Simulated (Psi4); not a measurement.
# [AgCl2]− (SMILES [Cl][Ag-][Cl]) at OMP2/def2-SVPD (core potential)

What is the vertical singlet–triplet gap of [AgCl2]− at OMP2/def2-SVPD (core potential)? 

Program for the calculation: Psi4 1.11.

4 further runs of the same task are left out: 4 set aside as unsound or not needed.

### Step 1. Starting point

[AgCl2]− has 3 atoms, charge -1, and is taken as a singlet. As SMILES, `[Cl][Ag-][Cl]`. Geometry: a GFN2-xTB relaxation, a rough one for these elements and not checked as a minimum.

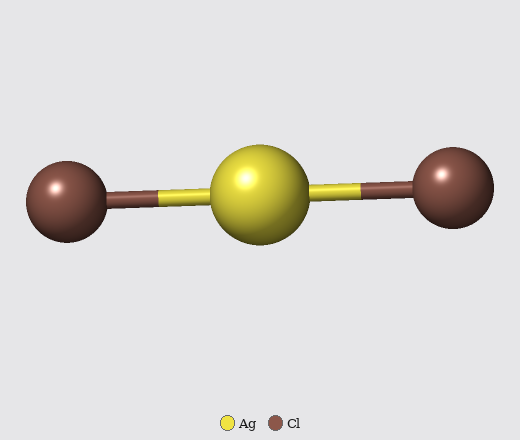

Viewed from a chosen angle; silver yellow, chlorine brown.

### Step 2. A single-point energy at OMP2/def2-SVPD (core potential)

agcl2.json reads:

```json
{
 "schema_name": "qcschema_input",
 "schema_version": 1,
 "molecule": {
  "schema_name": "qcschema_molecule",
  "schema_version": 2,
  "symbols": ["Ag", "Cl", "Cl"],
  "geometry": [0.00015118, 9.449e-05, 7.559e-05, -0.03082143, -0.03887167, 4.33079874, 0.03067026, 0.03877718, -4.33089323],
  "molecular_charge": -1,
  "molecular_multiplicity": 1,
  "fix_symmetry": "c1"
 },
 "driver": "energy",
 "model": {
  "method": "omp2",
  "basis": "def2-SVPD"
 },
 "keywords": {
  "puream": true,
  "e_convergence": 1e-09,
  "d_convergence": 1e-08,
  "scf_type": "pk",
  "num_frozen_docc": 10
 }
}
```

Launch:

```
psi4 --qcschema agcl2.json -n 1 --memory 1600MB
```

stdout:

```text
[...]
                   'protocols': {'error_correction': {'default_policy': True, 'policies': None},
                                 'native_files': 'none',
[...]
    !!!  WARNING: ECP capability is in beta. Please check occupations closely.  !!!
[...]
  Running in c1 symmetry.
[...]
  Nuclear repulsion =  182.515915483756544
[...]
  Multiplicity = 1
[...]
  Nalpha       = 27
  Nbeta        = 27
[...]
    Number of basis functions: 88
[...]
   @RHF iter   1: -1064.89823286397586   -6.84926e-01   3.93833e-03 ADIIS/DIIS
[...]
   @RHF iter  10: -1064.98765527162186   -2.09184e-11   9.14081e-09 DIIS
[...]
    Orbital Energies [Eh]
    ---------------------
    Doubly Occupied:
       1A   -104.573743     2A   -104.573706     3A    -10.332869
       4A    -10.332858     5A     -7.807152     6A     -7.807137
       7A     -7.805934     8A     -7.805934     9A     -7.805926
      10A     -7.805926    11A     -4.177471    12A     -2.629714
      13A     -2.624282    14A     -2.624282    15A     -0.850617
      16A     -0.840775    17A     -0.397415    18A     -0.377470
      19A     -0.377470    20A     -0.352715    21A     -0.352715
      22A     -0.265475    23A     -0.254384    24A     -0.254384
      25A     -0.226004    26A     -0.226004    27A     -0.225786
[...]
  @RHF Final Energy: -1064.98765527162186
   => Energetics <=
    Nuclear Repulsion Energy =            182.5159154837565438
    One-Electron Energy =               -1907.5908462060788224
    Two-Electron Energy =                 660.0872754507004174
    Total Energy =                      -1064.9876552716218612
[...]
 Multipole Moments:
 ------------------------------------------------------------------------------------
     Multipole            Electronic (a.u.)      Nuclear  (a.u.)        Total (a.u.)
 ------------------------------------------------------------------------------------
 L = 1.  Multiply by 2.5417464519 to convert [e a0] to [Debye]
 Dipole X            :          0.0012461           -0.0011648            0.0000813
 Dipole Y            :          0.0035356           -0.0033049            0.0002307
 Dipole Z            :          0.0017669           -0.0015638            0.0002031
 Magnitude           :                                                    0.0003180
[...]
	Warning: cc_lambda option is changed to TRUE
	For this residual convergence, default PCG convergence is:     1.00e-07
[...]
	DF-MP2 Total Energy (a.u.)         : -1065.65247513856843
[...]
	DF-MP2 Total Energy (a.u.)         : -1065.66101710523935
[...]
	DF-OMP2 Total Energy (a.u.)        : -1065.66101710528574
[...]
```

The result, in JSON:

```text
{
 "driver": "energy",
 "model": {
  "method": "omp2",
  "basis": "def2-SVPD"
 },
 "success": true,
 "return_result": -1065.6610171052857,
 "properties": {
  "calcinfo_nbasis": 88,
  "calcinfo_nmo": 88,
  "calcinfo_nalpha": 27,
  "calcinfo_nbeta": 27,
  "calcinfo_natom": 3,
  "nuclear_repulsion_energy": 182.51591548375654,
  "return_energy": -1065.6610171052857,
  "scf_one_electron_energy": -1907.5908462060788,
  "scf_two_electron_energy": 660.0872754507004,
  "scf_dipole_moment": [8.13151609346818e-05, 0.0002307233137353393, 0.0002030952512317441],
  "scf_total_energy": -1064.9876552716219,
  "scf_iterations": 10,
  "mp2_singles_energy": 0.0,
  "mp2_doubles_energy": -0.6648198669465213,
  "mp2_correlation_energy": -0.6648198669465728,
  "mp2_total_energy": -1065.6524751385684
 }
}
```

It took 32 s on 1 thread of Intel Xeon 6975P-C (Granite Rapids), shared host; peak memory 0.32 GiB.

### Step 3. The triplet at the same level

agcl2.py reads:

```python
import psi4

psi4.set_memory('1600 MB')
psi4.set_num_threads(1)
psi4.set_output_file('run.log', False)

mol = psi4.geometry("""
-1 3
Ag     0.000080     0.000050     0.000040
Cl    -0.016310    -0.020570     2.291760
Cl     0.016230     0.020520    -2.291810
symmetry c1
""")

psi4.set_options({
    'basis': 'def2-SVPD',
    'reference': 'uhf',
    'puream': True,
    'e_convergence': 1e-09,
    'd_convergence': 1e-08,
    'scf_type': 'pk',
    'num_frozen_docc': 10,
    'maxiter': 200,
})

e = psi4.energy('omp2')
print(f'total energy {e:.8f} hartree = {e * 27.211386:.5f} eV')
```

Launch:

```
python agcl2.py
```

run.log:

```text
[...]
    !!!  WARNING: ECP capability is in beta. Please check occupations closely.  !!!
[...]
  Running in c1 symmetry.
[...]
  Nuclear repulsion =  182.515915340064282
[...]
  Multiplicity = 3
[...]
  Nalpha       = 28
  Nbeta        = 26
[...]
    Number of basis functions: 88
[...]
   @UHF iter   1: -1064.72005967642463   -5.64644e-01   3.70489e-03 ADIIS/DIIS
[...]
   @UHF iter  21: -1064.80383961953794   -1.29603e-11   3.83265e-09 DIIS
[...]
   @S^2 Observed:                2.009578976E+00
[...]
    Orbital Energies [Eh]
    ---------------------
    Alpha Occupied:
       1A   -104.601792     2A   -104.601752     3A    -10.363199
       4A    -10.363181     5A     -7.839420     6A     -7.839399
       7A     -7.834575     8A     -7.834575     9A     -7.834559
      10A     -7.834559    11A     -4.390558    12A     -2.874321
      13A     -2.814985    14A     -2.814985    15A     -0.899363
      16A     -0.884431    17A     -0.593201    18A     -0.542115
      19A     -0.542115    20A     -0.518935    21A     -0.518935
      22A     -0.320893    23A     -0.320495    24A     -0.286649
      25A     -0.286649    26A     -0.267998    27A     -0.267998
      28A     -0.000315
    Alpha Virtual:
[...]
  @UHF Final Energy: -1064.80383961953794
   => Energetics <=
    Nuclear Repulsion Energy =            182.5159153400642822
    One-Electron Energy =               -1903.5407060016141259
    Two-Electron Energy =                 656.2209510420119614
    Total Energy =                      -1064.8038396195379391
  UHF NO Occupations:
  HONO-2 :   26  A 1.9979185
  HONO-1 :   27  A 1.0000000
[...]
 Multipole Moments:
 ------------------------------------------------------------------------------------
     Multipole            Electronic (a.u.)      Nuclear  (a.u.)        Total (a.u.)
 ------------------------------------------------------------------------------------
 L = 1.  Multiply by 2.5417464519 to convert [e a0] to [Debye]
 Dipole X            :          0.0007539           -0.0011648           -0.0004109
 Dipole Y            :          0.0021390           -0.0033049           -0.0011659
 Dipole Z            :          0.0018469           -0.0015638            0.0002831
 Magnitude           :                                                    0.0012682
[...]
	Warning: cc_lambda option is changed to TRUE
	For this residual convergence, default PCG convergence is:     1.00e-07
[...]
	DF-SCS-MP2 Total Energy (a.u.)     : -1065.39865422005596
	DF-SOS-MP2 Total Energy (a.u.)     : -1065.37213282231573
[...]
	DF-SCS-OMP2 Total Energy (a.u.)    : -1065.41201977974788
	DF-SOS-OMP2 Total Energy (a.u.)    : -1065.33669589084684
	DF-SCS(N)-OMP2 Total Energy (a.u.) : -1065.18040692980389
[...]
	DF-OMP2 Total Energy (a.u.)        : -1065.47033437532218
[...]
```

The script printed:

```text
Memory set to   1.490 GiB by Python driver.
  Threads set to 1 by Python driver.
total energy -1065.47033438 hartree = -28992.92454 eV
```

It took 1.9 min on 1 thread of Intel Xeon 6975P-C (Granite Rapids), shared host; peak memory 0.32 GiB.

### Step 4. Outcome

Level: OMP2/def2-SVPD (core potential), 10 core orbitals frozen.

| quantity | value |
| --- | --- |
| singlet: total energy | -1065.66102 Eh |
| singlet: HOMO energy (Hartree–Fock orbitals) | -6.14 eV |
| singlet: LUMO energy (Hartree–Fock orbitals) | 5.18 eV |
| singlet: HOMO–LUMO gap (to an unbound level, set by the basis) | 11.32 eV |
| singlet: correlation energy (10 core orbitals frozen) | -673.4 mEh |
| triplet: total energy | -1065.47033 Eh |
| triplet: HOMO energy (Hartree–Fock orbitals) (highest over α and β) | -0.01 eV |
| triplet: LUMO energy (Hartree–Fock orbitals) (lowest over α and β) | 2.76 eV |
| triplet: correlation energy (10 core orbitals frozen) | -666.5 mEh |
| triplet: ⟨S²⟩ of the reference determinant | 2.010 |
| vertical energy of the triplet above the singlet | 5.189 eV |

What this shows: At this shape the triplet lies 5.19 eV (120 kcal/mol) above the singlet. For an anion a state so high probably lies above electron detachment.
